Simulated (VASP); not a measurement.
# GaP(110): relaxation, ionisation energy and affinity, part 3 of 4

Aim: ionisation energy and electron affinity of GaP(110), from a slab and a bulk run lined up through core potentials. The crystal is strained by +4 % in the plane, against this functional's own lattice.

VASP 6.6.1, plane waves and PAW; the level of theory is named at each step.

So far, gap on the k-mesh (eV): step 3 (band edges of the bulk) 1.52.

## 6. Surface relaxation

This step: PBE; plane waves and PAW (Ga, P) (VASP 6.6.1).

System of this step: GaP(110). The cell holds 18 atoms: 9 Ga and 9 P. Cell: a = 4.070 Å, b = 5.755 Å, c = 31.387 Å, α = 90.0°, β = 90.0°, γ = 90.0°. It derives from GaP. 9 layers, strained by +4 % in the plane. Vacuum lies along c.

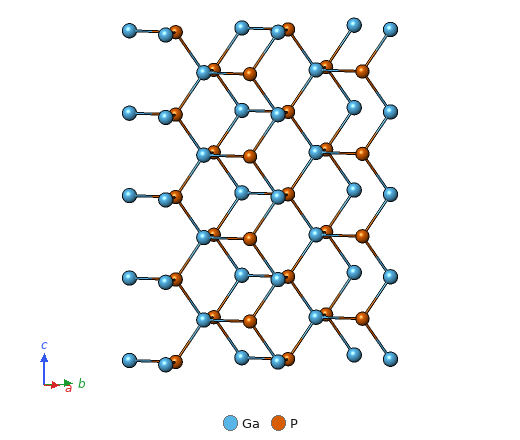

The cell of this step (gallium blue, phosphorus orange). 1×2×1 cells are drawn. Some periodic images of atoms are drawn too.

All atoms relax at the fixed cell.

INCAR reads:

```
SYSTEM = GaP
PREC = Normal
ENCUT = 320
EDIFF = 1E-05
NELM = 120
ISMEAR = 0
SIGMA = 0.03
LREAL = Auto
ALGO = Fast
GGA = PE
NBANDS = 54
LORBIT = 11
LWAVE = .FALSE.
LCHARG = .FALSE.
KPAR = 2
NCORE = 2
IBRION = 2
NSW = 60
ISIF = 2
EDIFFG = -0.03
POTIM = 0.4
MAXMIX = 40
IDIPOL = 3
LDIPOL = .TRUE.
DIPOL = 0.5 0.5 0.5
```

POSCAR reads:

```
GaP
1.0
    4.0695860214      0.0000000000      0.0000000000
    0.0000000000      5.7552637447      0.0000000000
    0.0000000000      0.0000000000     31.3868102032
Ga P
9 9
Direct
    0.0000000000      0.0000000000      0.2548841400
    0.5000000000      0.5000000000      0.3161631000
    0.0000000000      0.0000000000      0.3774420700
    0.5000000000      0.5000000000      0.4387210300
    0.0000000000      0.0000000000      0.5000000000
    0.5000000000      0.5000000000      0.5612789700
    0.0000000000      0.0000000000      0.6225579300
    0.5000000000      0.5000000000      0.6838369000
    0.0000000000      0.0000000000      0.7451158600
    0.0000000000      0.7500000000      0.3161631000
    0.5000000000      0.2500000000      0.2548841400
    0.0000000000      0.7500000000      0.4387210300
    0.5000000000      0.2500000000      0.3774420700
    0.0000000000      0.7500000000      0.5612789700
    0.5000000000      0.2500000000      0.5000000000
    0.0000000000      0.7500000000      0.6838369000
    0.5000000000      0.2500000000      0.6225579300
    0.5000000000      0.2500000000      0.7451158600
```

KPOINTS reads:

```
Automatic mesh
0
Gamma
6 4 1
0 0 0
```

Potentials, in the order of the species: Ga and P (PBE family, release 64).

On the command line:

```console
> mpirun -np 4 vasp_std
```

The program printed:

```text
[banner, memory and clock lines left out]
running    4 mpi-ranks, on    1 nodes
 distrk:  each k-point on    2 cores,    2 groups
 distr:  one band on    2 cores,    1 groups

 POSCAR found type information on POSCAR GaP
 POSCAR found :  2 types and      18 ions
 LDA part: xc-table for (Slater+PW92), standard interpolation
 POSCAR, INCAR and KPOINTS ok, starting setup
 FFT: planning ... GRIDC
 FFT: planning ... GRID_SOFT
 FFT: planning ... GRID
 WAVECAR not read
 entering main loop
       N       E                     dE             d eps       ncg     rms          rms(c)
DAV:   1     0.294297778664E+03    0.29430E+03   -0.18914E+04  1296   0.693E+02
DAV:   2    -0.441067619923E+02   -0.33840E+03   -0.32590E+03  1734   0.153E+02
DAV:   3    -0.793561426601E+02   -0.35249E+02   -0.34775E+02  1584   0.506E+01
DAV:   4    -0.808272786890E+02   -0.14711E+01   -0.14668E+01  1840   0.118E+01
DAV:   5    -0.808731594144E+02   -0.45881E-01   -0.45854E-01  1736   0.196E+00    0.134E+01
RMM:   6    -0.780222329164E+02    0.28509E+01   -0.41475E+00  1296   0.434E+00    0.782E+00
RMM:   7    -0.778078304318E+02    0.21440E+00   -0.42253E+00  1296   0.433E+00    0.259E+00
RMM:   8    -0.777151574466E+02    0.92673E-01   -0.74083E-01  1297   0.224E+00    0.645E-01
RMM:   9    -0.776930937522E+02    0.22064E-01   -0.62871E-02  1332   0.811E-01    0.276E-01
RMM:  10    -0.776966192468E+02   -0.35255E-02   -0.23731E-02  1521   0.395E-01    0.222E-01
RMM:  11    -0.776966579428E+02   -0.38696E-04   -0.61084E-03  1299   0.204E-01    0.817E-02
RMM:  12    -0.776971719180E+02   -0.51398E-03   -0.13704E-03  1365   0.112E-01    0.535E-02
RMM:  13    -0.776973647456E+02   -0.19283E-03   -0.37711E-04  1444   0.535E-02    0.320E-02
RMM:  14    -0.776976191713E+02   -0.25443E-03   -0.29799E-04  1283   0.369E-02    0.229E-02
RMM:  15    -0.776976270556E+02   -0.78844E-05   -0.49976E-05  1010   0.180E-02
   1 F= -.77697627E+02 E0= -.77697627E+02  d E =-.776976E+02
 curvature:   0.00 expect dE= 0.000E+00 dE for cont linesearch  0.000E+00
 trial: gam= 0.00000 g(F)=  0.717E+00 g(S)=  0.000E+00 ort = 0.000E+00 (trialstep = 0.100E+01)
 search vector abs. value=  0.717E+00
 bond charge predicted
       N       E                     dE             d eps       ncg     rms          rms(c)
DAV:   1    -0.782414720960E+02   -0.54385E+00   -0.71448E+00  1448   0.739E+00    0.140E+00
RMM:   2    -0.782773711220E+02   -0.35899E-01   -0.46886E-01  1296   0.221E+00    0.650E-01
RMM:   3    -0.782853789364E+02   -0.80078E-02   -0.84175E-02  1309   0.105E+00    0.245E-01
RMM:   4    -0.782872275900E+02   -0.18487E-02   -0.20830E-02  1435   0.526E-01    0.233E-01
RMM:   5    -0.782882168480E+02   -0.98926E-03   -0.50609E-03  1405   0.229E-01    0.959E-02
RMM:   6    -0.782882940680E+02   -0.77220E-04   -0.89614E-04  1415   0.101E-01    0.501E-02
RMM:   7    -0.782882866676E+02    0.74004E-05   -0.34479E-04  1323   0.536E-02    0.251E-02
RMM:   8    -0.782883129106E+02   -0.26243E-04   -0.11145E-04  1257   0.292E-02    0.186E-02
RMM:   9    -0.782883261589E+02   -0.13248E-04   -0.16094E-05   902   0.118E-02    0.464E-03
RMM:  10    -0.782883452057E+02   -0.19047E-04   -0.44328E-06   863   0.694E-03    0.585E-03
RMM:  11    -0.782883563884E+02   -0.11183E-04   -0.46806E-06   863   0.562E-03    0.435E-03
RMM:  12    -0.782883718748E+02   -0.15486E-04   -0.17118E-06   691   0.348E-03    0.124E-03
RMM:  13    -0.782883781672E+02   -0.62924E-05   -0.48726E-07   548   0.261E-03
   2 F= -.78288378E+02 E0= -.78288378E+02  d E =-.590751E+00
[... from here on, the cycles between the ionic steps are left out ...]
   3 F= -.78673834E+02 E0= -.78673834E+02  d E =-.976207E+00
   4 F= -.78682546E+02 E0= -.78682546E+02  d E =-.984919E+00
   5 F= -.78935789E+02 E0= -.78935789E+02  d E =-.253243E+00
   6 F= -.79162916E+02 E0= -.79162916E+02  d E =-.480370E+00
   7 F= -.79168881E+02 E0= -.79168881E+02  d E =-.486335E+00
   8 F= -.79238469E+02 E0= -.79238469E+02  d E =-.695884E-01
   9 F= -.79238547E+02 E0= -.79238547E+02  d E =-.696667E-01
  10 F= -.79255171E+02 E0= -.79255171E+02  d E =-.166242E-01
  11 F= -.79259459E+02 E0= -.79259459E+02  d E =-.209119E-01
  12 F= -.79269161E+02 E0= -.79269161E+02  d E =-.970218E-02
  13 F= -.79270334E+02 E0= -.79270334E+02  d E =-.108753E-01
  14 F= -.79274885E+02 E0= -.79274885E+02  d E =-.455045E-02
  15 F= -.79274496E+02 E0= -.79274496E+02  d E =-.416167E-02
  16 F= -.79275969E+02 E0= -.79275969E+02  d E =-.563513E-02
  17 F= -.79279927E+02 E0= -.79279927E+02  d E =-.395787E-02
  18 F= -.79282133E+02 E0= -.79282133E+02  d E =-.616349E-02
  19 F= -.79284762E+02 E0= -.79284762E+02  d E =-.262859E-02
  20 F= -.79285645E+02 E0= -.79285645E+02  d E =-.351226E-02
 curvature:  -4.08 expect dE=-0.206E-02 dE for cont linesearch -0.303E-05
 trial: gam= 0.29942 g(F)=  0.505E-03 g(S)=  0.000E+00 ort = 0.719E-04 (trialstep = 0.180E+01)
 search vector abs. value=  0.117E-02
 bond charge predicted
       N       E                     dE             d eps       ncg     rms          rms(c)
DAV:   1    -0.792860425299E+02   -0.40159E-03   -0.41520E-02  1436   0.589E-01    0.104E-01
RMM:   2    -0.792862050787E+02   -0.16255E-03   -0.27635E-03  1296   0.182E-01    0.897E-02
RMM:   3    -0.792863007934E+02   -0.95715E-04   -0.39623E-04  1305   0.788E-02    0.694E-02
RMM:   4    -0.792863089988E+02   -0.82054E-05   -0.14477E-04  1321   0.409E-02    0.438E-02
RMM:   5    -0.792863080168E+02    0.98195E-06   -0.30930E-05   969   0.197E-02
  21 F= -.79286308E+02 E0= -.79286308E+02  d E =-.662772E-03
 trial-energy change:   -0.000663  1 .order   -0.000623   -0.000951   -0.000295
 step:   2.3529(harm=  2.6152)  dis= 0.00546  next Energy=   -79.286354 (dE=-0.709E-03)
 reached required accuracy - stopping structural energy minimisation
```

Elapsed: 2.9 min, on 4 MPI ranks of Intel Xeon 6975P-C (Granite Rapids), shared host; peak memory 0.96 GiB.

Parts of OUTCAR (step 6):

```text
   k-points           NKPTS =     12   k-points in BZ     NKDIM =     12   number of bands    NBANDS=     54

   ENCUT  =  320.0 eV  23.52 Ry    4.85 a.u.   5.94  8.39 45.78*2*pi/ulx,y,z

   NELECT =      72.0000    total number of electrons

 dipolmoment           0.000000      0.000000     -0.000000 electrons x Angstroem

 E-fermi :  -0.9818

 k-point     1 :       0.0000    0.0000    0.0000
  band No.  band energies     occupation
    ...
     32      -1.4870      2.00000
     33      -1.3166      2.00000
     34      -1.2890      2.00000
     35      -1.2381      2.00000
     36      -1.1521      2.00000
     37       0.0641      0.00000
     38       0.4721      0.00000
     39       0.4726      0.00000
     40       0.7127      0.00000
     41       0.8526      0.00000
    ...

  Total      -18.2684072    -11.9045714     -0.5908946      0.0000000      0.0000000      0.0000000
  in kB      -39.8151742    -25.9454796     -1.2878284      0.0000000      0.0000000      0.0000000
  external PRESSURE =     -22.3494941 kB  Pullay stress =       0.0000000 kB

 POSITION                                       TOTAL-FORCE (eV/Angst)
 -----------------------------------------------------------------------------------
      0.00000      0.35217      8.47321         0.000000      0.000194     -0.010007
      2.03479      2.82681      9.85143        -0.000000      0.010316      0.014554
      4.06959      5.72411     11.85959         0.000000      0.000466     -0.003134
      2.03479      2.83884     13.75800         0.000000     -0.003931      0.017592
      0.00000      5.72401     15.69341         0.000000      0.016160      0.000000
      2.03479      2.83884     17.62881         0.000000     -0.003931     -0.017592
      0.00000      5.72411     19.52722         0.000000      0.000466      0.003134
      2.03479      2.82681     21.53538         0.000000      0.010316     -0.014554
      0.00000      0.35217     22.91360         0.000000      0.000194      0.010007
      0.00000      4.21821      9.92118         0.000000      0.003654     -0.005644
      2.03479      1.47578      7.85516         0.000000     -0.003568      0.011333
      0.00000      4.24768     13.77081         0.000000     -0.011481      0.013795
      2.03479      1.38379     11.82762         0.000000     -0.009165      0.006867
      4.06959      4.24768     17.61601        -0.000000     -0.011481     -0.013795
      2.03479      1.37741     15.69341         0.000000      0.010869      0.000000
      0.00000      4.21821     21.46563        -0.000000      0.003654      0.005644
      2.03479      1.38379     19.55919         0.000000     -0.009165     -0.006867
      2.03479      1.47578     23.53165         0.000000     -0.003568     -0.011333
 -----------------------------------------------------------------------------------
    total drift:                               -0.000000      0.009899     -0.000006

  FREE ENERGIE OF THE ION-ELECTRON SYSTEM (eV)
  ---------------------------------------------------
  free  energy   TOTEN  =       -79.2863080168 eV

  energy  without entropy=      -79.2863080168  energy(sigma->0) =      -79.28630802

 vacuum level on the upper side and lower side of the slab         4.054         4.054

[... 2 parts as in an earlier step ...]

[... 14 further parts left out ...]
```

The steps of the relaxation:

| step | energy less that of the first step (eV) | largest force (eV/Å) |
| --- | --- | --- |
| 1 | 0.0000 | 2.2002 |
| 2 | -0.5908 | 1.7198 |
| 3 | -0.9762 | 1.0540 |
| 4 | -0.9849 | 0.9978 |
| 5 | -1.2382 | 0.7091 |
| 6 | -1.4653 | 0.4457 |
| 7 | -1.4713 | 0.5153 |
| 8 | -1.5408 | 0.2094 |
| 9 | -1.5409 | 0.2055 |
| 10 | -1.5575 | 0.1486 |
| 11 | -1.5618 | 0.1716 |
| 12 | -1.5715 | 0.0839 |
| 13 | -1.5727 | 0.1041 |
| 14 | -1.5773 | 0.0638 |
| 15 | -1.5769 | 0.1450 |
| 16 | -1.5783 | 0.0780 |
| 17 | -1.5823 | 0.0719 |
| 18 | -1.5845 | 0.0937 |
| 19 | -1.5871 | 0.0514 |
| 20 | -1.5880 | 0.0433 |
| 21 | -1.5887 | 0.0180 |

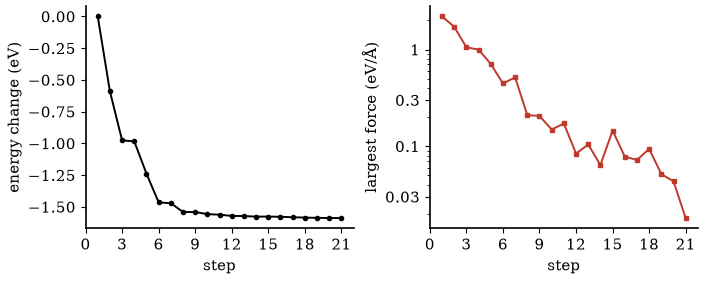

Energy and largest force along the relaxation.

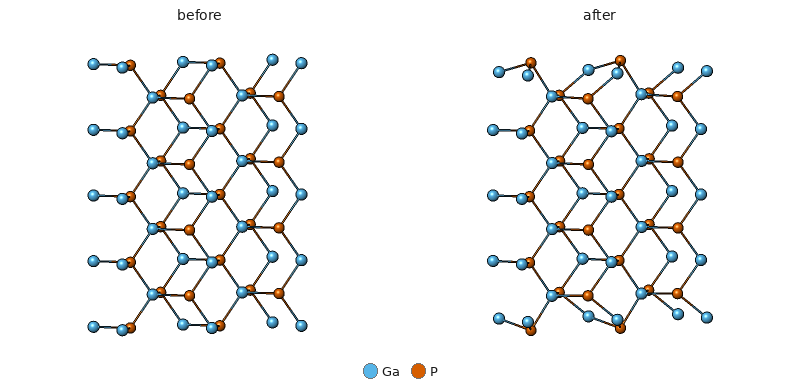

Before and after, at one scale.

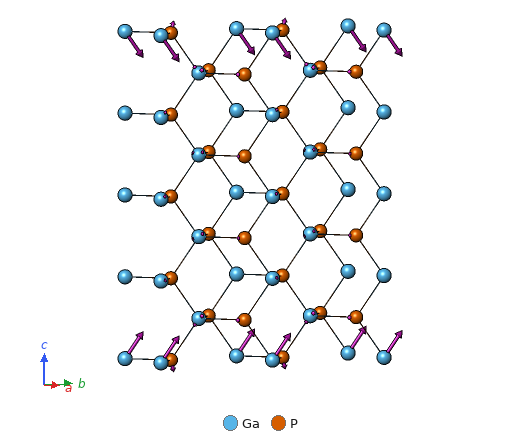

Displacements in the relaxation, exaggerated; the longest in the cell stands for 0.59 Å. 1×2×1 cells are drawn. Some periodic images of atoms are drawn too.

The atoms that moved most (Å):

| atom | dx | dy | dz | length |
| --- | --- | --- | --- | --- |
| Ga1 | 0.000 | 0.352 | 0.473 | 0.590 |
| Ga9 | 0.000 | 0.352 | -0.473 | 0.590 |
| P18 | 0.000 | 0.037 | 0.145 | 0.149 |
| P11 | 0.000 | 0.037 | -0.145 | 0.149 |
| P16 | 0.000 | -0.098 | 0.002 | 0.098 |
| P10 | 0.000 | -0.098 | -0.002 | 0.098 |
| Ga8 | 0.000 | -0.051 | 0.072 | 0.088 |
| Ga2 | 0.000 | -0.051 | -0.072 | 0.088 |

The relaxed structure:

```xyz
18
Lattice="4.0696 0.0000 0.0000 0.0000 5.7553 0.0000 0.0000 0.0000 31.3868" Properties=species:S:1:pos:R:3
Ga    0.0000    0.3522    8.4732
Ga    2.0348    2.8268    9.8514
Ga    0.0000   -0.0312   11.8596
Ga    2.0348    2.8388   13.7580
Ga    0.0000   -0.0313   15.6934
Ga    2.0348    2.8388   17.6288
Ga    0.0000   -0.0312   19.5272
Ga    2.0348    2.8268   21.5354
Ga    0.0000    0.3522   22.9136
P     0.0000    4.2182    9.9212
P     2.0348    1.4758    7.8552
P     0.0000    4.2477   13.7708
P     2.0348    1.3838   11.8276
P     0.0000    4.2477   17.6160
P     2.0348    1.3774   15.6934
P     0.0000    4.2182   21.4656
P     2.0348    1.3838   19.5592
P     2.0348    1.4758   23.5316
```

This step gave:

```
electronic cycles              : 171
electrons                      : 72
free energy (TOTEN)            : -79.2863 eV
Fermi energy                   : -0.9818 eV
dipole moment                  : 0, 0, 0 e·Å
gap on the k-mesh              : 1.216 eV
least direct gap on the k-mesh : 1.216 eV
```

The run ended after 21 ionic steps, 1.589 eV below its first step, once the forces on the free atoms met EDIFFG = -0.03.

(Continued in part 4 of 4.)

[Lines on the potential files, build, host, timing and source positions are cut from VASP's logs without a mark.]

[Logs are printed without paths, hosts, clocks, repeated set-up lines and the standing remarks that a program may print on its own settings, such as how far it seeks lower states.]

[Hosts, paths, dates, database ids (printed as entryN), source tags and the programs' standing remarks are cut or masked in the printed files.]

[Runs that stopped without an error message from VASP are left out.]

[In band tables of VASP the shares of atoms and orbitals are scaled to a sum of 1 inside the atoms' spheres.]
